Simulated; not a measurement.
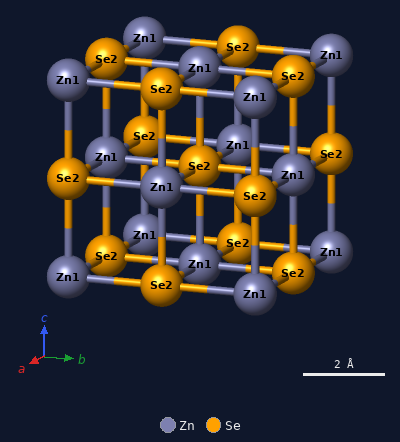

Fig. 1: The structure as given in the input (ball-and-stick view of the cell 4 times as large as that of the calculation, set on its symmetry axes, seen slightly off an axis; atoms are numbered from 1 in the order of the input).

Run report: ZnSe, geometry relaxation (part 1 of 2)

ZnSe (2 atoms in the cell), computed with DFT, PBE, PAW with the program's default frozen-core files, scalar-relativistic, no spin polarisation.

The structure was built on a prototype by a generator; it need not be a known phase. It belongs to a series of runs on one base structure; here: cell relaxed at zero pressure. Figures and captions count atoms from 1; the log counts them from 0 in places.

**Input**
```yaml
crystal:
  lattice:
    - [0.0, 2.4940015978, 2.4940015978]
    - [2.4940015978, 0.0, 2.4940015978]
    - [2.4940015978, 2.4940015978, 0.0]
  atoms:
    - { symbol: Zn, position: [0.0, 0.0, 0.0] }
    - { symbol: Se, position: [0.5, 0.5, 0.5] }
kpoints:
  mp_grid: { grid: [13, 13, 13] }
scf:
  occupations: { method: fermi_dirac, width: 0.1 }
hamiltonian:
  xc: pbe
  pseudopotentials: { kind: paw }
output:
  forces: true
  stress: true
relax:
  f_tol: 0.005
  max_steps: 40
  cell: {}
```

Command:
```bash
dft run input.yaml --threads 1 --pin off --max-ram 2048MiB --backend cpu --events-out ev --progress --plain --runs-dir out
```

**The program's output**
```
Engine: dft, x86_64-unknown-linux-gnu
Pseudopotentials: kind: paw
Pseudopotential: Zn, paw, valence charge 12, recommended cutoff 420 eV (normal), Zn.paw
Pseudopotential: Se, paw, valence charge 16, recommended cutoff 420 eV (normal), Se.paw
Functional definition: PBE
  parameter kappa = 0.804
  parameter beta = 0.06672455060314922
  exchange = pbe_x(kappa = kappa, mu = beta*pi^2/3)
  correlation = pbe_c(beta = beta)
Crystal: 2 atoms, lattice volume = 31.026 Å³
Basis set: ecut = 420 eV, 609 PW (Γ), exchange–correlation on 48×48×48 points (8 copies of the dense FFT grid, shifted against one another)
Bands: 18, of which v1, the nominal top of the filled ones, is band 14 counted from 1 (13 counted from 0)
Symmetry: 48 space group operations
Space group: Fm-3m (ITA 225), of the structure as read, at distance tolerance 3.1e-5 Å
k-points: 84 of 2197
Non-local potential: Zn, projectors of the file, l = 0: 2, l = 1: 2, l = 2: 3, l = 3: 1
Non-local potential: Se, projectors of the file, l = 0: 2, l = 1: 2, l = 2: 3, l = 3: 1
PAW form: soft (Blöchl's): semilocal exchange-correlation on the pseudo side does not see the compensation charge
PAW one-centre angular grid: Zn, 590 points (default); XC on 64 Gauss nodes
PAW one-centre angular grid: Se, 590 points (default); XC on 64 Gauss nodes
Initial density: superposition of atomic densities (neutral atoms: chi_scale 0, normalization atom), corrected by the library's trained network
Initial wavefunctions: pseudopotential atomic-orbital guess
Functional: x = pbe(κ = 0.804, μ = 0.2195149727645171), c = pbe(β = 0.06672455060314922)
SCF iter   1: F=—  HF=-8788.428371 eV  |F-HF|=—  |Δ(HF+E_count)|=         —  Δρ=1.05e-3  dr2=1.86e-4  ethr=1.77e-3  ⟨swp⟩=5.0  Hψ=7500  notcnv=0
preconditioner: auto → Kerker (q_TF=auto, 2.682 Å⁻¹)  [metal: Δε(μ)=0.031 eV  Ē_g=13.232 eV  σ=0.100 eV  W_gap=0.08  n_scr=14 (ndim 8)  ℏωp=28.3 eV  f_vac=0.000  D(μ)=0.44/eV (n_scr^D=0)]
SCF iter   2: F=—  HF=-8788.428463 eV  |F-HF|=—  |Δ(HF+E_count)|=   9.17e-5  Δρ=5.67e-4  dr2=4.68e-5  ethr=6.65e-7  ⟨swp⟩=2.3  Hψ=3365  notcnv=0
SCF iter   3: F=—  HF=-8788.428482 eV  |F-HF|=—  |Δ(HF+E_count)|=   1.91e-5  Δρ=3.60e-4  dr2=2.04e-5  ethr=1.67e-7  ⟨swp⟩=2.9  Hψ=2693  notcnv=0
SCF iter   4: F=—  HF=-8788.428491 eV  |F-HF|=—  |Δ(HF+E_count)|=   9.49e-6  Δρ=6.01e-5  dr2=1.27e-6  ethr=7.30e-8  ⟨swp⟩=2.4  Hψ=2564  notcnv=0
SCF iter   5: F=—  HF=-8788.428490 eV  |F-HF|=—  |Δ(HF+E_count)|=   8.18e-7  Δρ=5.87e-5  dr2=6.46e-7  ethr=4.55e-9  ⟨swp⟩=2.0  Hψ=2693  notcnv=0
SCF iter   6: F=-8788.428490 eV  HF=-8788.428490 eV  |F-HF|=2.63e-8  |Δ(HF+E_count)|=   4.65e-7  Δρ=1.73e-5  dr2=7.46e-8  ethr=3.57e-10  ⟨swp⟩=3.7  Hψ=6528  notcnv=0
SCF 1 converged in 6 iterations: F = -8788.428490 eV  dr2 = 7.46e-8
  greatest PAW one-centre occupation: 1.000 electrons in one spin orbital (limit 2), on the Se atom at site 1 (counted from 0), in its partial waves of l = 2
relax step   1: F+E_penalty+E_count = -8788.42848990 eV  Δ(F+E_penalty+E_count) = +0.000e0 eV  max|allowed force component| = 6.278e-30 eV/Å  Δτ_max = 0.0000 Å  P = +25.733 GPa  Ω = 31.026 Å³  (6 SCF iters, dr2 threshold 1.00e-7 eV, accepted)
Crystal: 2 atoms, lattice volume = 35.788 Å³
Basis set: ecut = 420 eV, 725 PW (Γ), exchange–correlation on 48×48×48 points (8 copies of the dense FFT grid, shifted against one another)
Initial density: handed on by an earlier stage of this run
Initial wavefunctions: those handed on with the density
iter 1 solved again at ethr=1.86e-5 eV; its pass at ethr=3.10e-3 eV (dr2=5.20e-3 eV) is discarded
SCF iter   1: F=—  HF=-8788.870807 eV  |F-HF|=—  |Δ(HF+E_count)|=         —  Δρ=4.16e-3  dr2=5.19e-3  ethr=1.86e-5  ⟨swp⟩=1.9  Hψ=11133  notcnv=0
preconditioner: auto → Kerker (q_TF=auto, 2.619 Å⁻¹)  [metal: Δε(μ)=0.025 eV  Ē_g=12.308 eV  σ=0.100 eV  W_gap=0.06  n_scr=14 (ndim 8)  ℏωp=26.3 eV  f_vac=0.004  D(μ)=0.48/eV (n_scr^D=0)]
SCF iter   2: F=—  HF=-8788.870813 eV  |F-HF|=—  |Δ(HF+E_count)|=   5.95e-6  Δρ=3.14e-3  dr2=2.42e-3  ethr=1.85e-5  ⟨swp⟩=2.5  Hψ=2172  notcnv=0
SCF iter   3: F=—  HF=-8788.871745 eV  |F-HF|=—  |Δ(HF+E_count)|=   9.32e-4  Δρ=1.57e-3  dr2=7.63e-4  ethr=8.65e-6  ⟨swp⟩=2.1  Hψ=2218  notcnv=0
SCF iter   4: F=—  HF=-8788.871487 eV  |F-HF|=—  |Δ(HF+E_count)|=   2.58e-4  Δρ=4.40e-4  dr2=8.38e-5  ethr=2.73e-6  ⟨swp⟩=2.7  Hψ=2976  notcnv=0
SCF iter   5: F=—  HF=-8788.871542 eV  |F-HF|=—  |Δ(HF+E_count)|=   5.53e-5  Δρ=1.86e-4  dr2=1.24e-5  ethr=2.99e-7  ⟨swp⟩=2.0  Hψ=2691  notcnv=0
SCF iter   6: F=—  HF=-8788.871542 eV  |F-HF|=—  |Δ(HF+E_count)|=   5.22e-7  Δρ=5.94e-5  dr2=1.15e-6  ethr=4.41e-8  ⟨swp⟩=2.0  Hψ=2693  notcnv=0
SCF iter   7: F=-8788.871542 eV  HF=-8788.871542 eV  |F-HF|=1.49e-8  |Δ(HF+E_count)|=   9.50e-7  Δρ=1.87e-5  dr2=6.42e-8  ethr=7.14e-10  ⟨swp⟩=3.0  Hψ=6662  notcnv=0
SCF 2 converged in 7 iterations: F = -8788.871542 eV  dr2 = 6.42e-8
relax step   2: F+E_penalty+E_count = -8788.87154246 eV  Δ(F+E_penalty+E_count) = -4.431e-1 eV  max|allowed force component| = 5.769e-30 eV/Å  Δτ_max = 0.0000 Å  P = +6.545 GPa  Ω = 35.788 Å³  energy of the carried Pulay correction = -2.871e-3 eV  (7 SCF iters, dr2 threshold 2.00e-7 eV, accepted)
Crystal: 2 atoms, lattice volume = 37.761 Å³
iter 1 solved again at ethr=4.21e-6 eV; its pass at ethr=3.10e-3 eV (dr2=1.18e-3 eV) is discarded
SCF iter   1: F=—  HF=-8788.920436 eV  |F-HF|=—  |Δ(HF+E_count)|=         —  Δρ=1.50e-3  dr2=9.57e-4  ethr=4.21e-6  ⟨swp⟩=2.0  Hψ=10661  notcnv=0
preconditioner: auto → Kerker (q_TF=auto, 2.596 Å⁻¹)  [metal: Δε(μ)=0.018 eV  Ē_g=12.023 eV  σ=0.100 eV  W_gap=0.04  n_scr=14 (ndim 8)  ℏωp=25.6 eV  f_vac=0.002  D(μ)=0.50/eV (n_scr^D=0)]
SCF iter   2: F=—  HF=-8788.920298 eV  |F-HF|=—  |Δ(HF+E_count)|=   1.38e-4  Δρ=1.10e-3  dr2=3.28e-4  ethr=3.42e-6  ⟨swp⟩=2.0  Hψ=1982  notcnv=0
SCF iter   3: F=—  HF=-8788.920331 eV  |F-HF|=—  |Δ(HF+E_count)|=   3.33e-5  Δρ=5.04e-4  dr2=1.17e-4  ethr=1.17e-6  ⟨swp⟩=2.0  Hψ=2038  notcnv=0
SCF iter   4: F=—  HF=-8788.920351 eV  |F-HF|=—  |Δ(HF+E_count)|=   1.93e-5  Δρ=1.72e-4  dr2=1.37e-5  ethr=4.18e-7  ⟨swp⟩=2.0  Hψ=2189  notcnv=0
SCF iter   5: F=—  HF=-8788.920357 eV  |F-HF|=—  |Δ(HF+E_count)|=   6.20e-6  Δρ=4.68e-5  dr2=7.89e-7  ethr=4.91e-8  ⟨swp⟩=2.0  Hψ=2273  notcnv=0
SCF iter   6: F=-8788.920357 eV  HF=-8788.920357 eV  |F-HF|=1.73e-8  |Δ(HF+E_count)|=   4.92e-7  Δρ=2.21e-5  dr2=1.77e-7  ethr=7.14e-10  ⟨swp⟩=5.0  Hψ=5652  notcnv=0
SCF 3 converged in 6 iterations: F = -8788.920357 eV  dr2 = 1.77e-7
relax step   3: F+E_penalty+E_count = -8788.92035748 eV  Δ(F+E_penalty+E_count) = -4.882e-2 eV  max|allowed force component| = 5.423e-30 eV/Å  Δτ_max = 0.0000 Å  P = +1.775 GPa  Ω = 37.761 Å³  energy of the carried Pulay correction = -3.945e-3 eV  (6 SCF iters, dr2 threshold 2.00e-7 eV, accepted)
Crystal: 2 atoms, lattice volume = 38.746 Å³
Basis set: ecut = 420 eV, 749 PW (Γ), exchange–correlation on 48×48×48 points (8 copies of the dense FFT grid, shifted against one another)
iter 1 solved again at ethr=9.80e-7 eV; its pass at ethr=3.10e-3 eV (dr2=2.74e-4 eV) is discarded
SCF iter   1: F=—  HF=-8788.924707 eV  |F-HF|=—  |Δ(HF+E_count)|=         —  Δρ=7.48e-4  dr2=2.61e-4  ethr=9.80e-7  ⟨swp⟩=3.6  Hψ=10872  notcnv=0
preconditioner: auto → Kerker (q_TF=auto, 2.585 Å⁻¹)  [metal: Δε(μ)=0.276 eV  Ē_g=11.908 eV  σ=0.100 eV  W_gap=0.45  n_scr=14 (ndim 8)  ℏωp=25.3 eV  f_vac=0.002  D(μ)=0.51/eV (n_scr^D=0)]
SCF iter   2: F=—  HF=-8788.924658 eV  |F-HF|=—  |Δ(HF+E_count)|=   4.91e-5  Δρ=5.35e-4  dr2=7.59e-5  ethr=9.33e-7  ⟨swp⟩=2.0  Hψ=1997  notcnv=0
SCF iter   3: F=—  HF=-8788.924668 eV  |F-HF|=—  |Δ(HF+E_count)|=   1.02e-5  Δρ=2.74e-4  dr2=3.32e-5  ethr=2.71e-7  ⟨swp⟩=2.0  Hψ=1952  notcnv=0
SCF iter   4: F=—  HF=-8788.924675 eV  |F-HF|=—  |Δ(HF+E_count)|=   7.02e-6  Δρ=7.70e-5  dr2=2.60e-6  ethr=1.19e-7  ⟨swp⟩=2.2  Hψ=2310  notcnv=0
SCF iter   5: F=—  HF=-8788.924677 eV  |F-HF|=—  |Δ(HF+E_count)|=   1.94e-6  Δρ=2.91e-5  dr2=4.39e-7  ethr=9.28e-9  ⟨swp⟩=2.0  Hψ=2692  notcnv=0
SCF iter   6: F=—  HF=-8788.924676 eV  |F-HF|=—  |Δ(HF+E_count)|=   6.76e-7  Δρ=2.08e-5  dr2=1.29e-7  ethr=7.14e-10  ⟨swp⟩=4.9  Hψ=5901  notcnv=0
SCF iter   7: F=-8788.924676 eV  HF=-8788.924676 eV  |F-HF|=3.32e-8  |Δ(HF+E_count)|=   3.95e-8  Δρ=3.04e-6  dr2=2.16e-9  ethr=4.61e-10  ⟨swp⟩=4.9  Hψ=6132  notcnv=0
SCF 4 converged in 7 iterations: F = -8788.924676 eV  dr2 = 2.16e-9
relax step   4: F+E_penalty+E_count = -8788.92467624 eV  Δ(F+E_penalty+E_count) = -4.319e-3 eV  max|allowed force component| = 3.484e-30 eV/Å  Δτ_max = 0.0000 Å  P = -0.161 GPa  Ω = 38.746 Å³  energy of the carried Pulay correction = -4.459e-3 eV  (7 SCF iters, dr2 threshold 2.00e-7 eV, accepted)
Crystal: 2 atoms, lattice volume = 38.661 Å³
iter 1 solved again at ethr=8.31e-9 eV; its pass at ethr=3.10e-3 eV (dr2=2.33e-6 eV) is discarded
SCF iter   1: F=—  HF=-8788.924757 eV  |F-HF|=—  |Δ(HF+E_count)|=         —  Δρ=6.53e-5  dr2=1.91e-6  ethr=8.31e-9  ⟨swp⟩=3.0  Hψ=10168  notcnv=0
preconditioner: auto → Kerker (q_TF=auto, 2.585 Å⁻¹)  [metal: Δε(μ)=0.270 eV  Ē_g=11.936 eV  σ=0.100 eV  W_gap=0.44  n_scr=14 (ndim 8)  ℏωp=25.3 eV  f_vac=0.002  D(μ)=0.51/eV (n_scr^D=0)]
SCF iter   2: F=—  HF=-8788.924764 eV  |F-HF|=—  |Δ(HF+E_count)|=   6.52e-6  Δρ=4.77e-5  dr2=5.39e-7  ethr=6.83e-9  ⟨swp⟩=2.9  Hψ=3057  notcnv=0
SCF iter   3: F=—  HF=-8788.924764 eV  |F-HF|=—  |Δ(HF+E_count)|=   2.58e-8  Δρ=2.49e-5  dr2=2.40e-7  ethr=1.92e-9  ⟨swp⟩=2.0  Hψ=1940  notcnv=0
SCF iter   4: F=-8788.924764 eV  HF=-8788.924764 eV  |F-HF|=2.52e-9  |Δ(HF+E_count)|=   2.84e-8  Δρ=7.00e-6  dr2=2.22e-8  ethr=2.30e-10  ⟨swp⟩=3.8  Hψ=6544  notcnv=0
SCF 5 converged in 4 iterations: F = -8788.924764 eV  dr2 = 2.22e-8
relax step   5: F+E_penalty+E_count = -8788.92476371 eV  Δ(F+E_penalty+E_count) = -8.747e-5 eV  max|allowed force component| = 1.627e-30 eV/Å  Δτ_max = 0.0000 Å  P = -0.002 GPa  Ω = 38.661 Å³  energy of the carried Pulay correction = -4.415e-3 eV  (4 SCF iters, dr2 threshold 6.44e-8 eV, accepted)
Basis set: ecut = 420 eV, 749 PW (Γ), exchange–correlation on 54×54×54 points (8 copies of the dense FFT grid, shifted against one another)
Initial wavefunctions: pseudopotential atomic-orbital guess (no wavefunctions were taken with the density)
iter 1 solved again at ethr=3.33e-7 eV; its pass at ethr=3.10e-3 eV (dr2=9.32e-5 eV) is discarded
```

Time and hardware: the run behind this (2 atoms in its input) took 12 s of wall time on one thread of Intel Xeon Platinum 8488C (Sapphire Rapids), with a peak memory of 0.41 GiB. The host was shared with other jobs. The program was a development build.
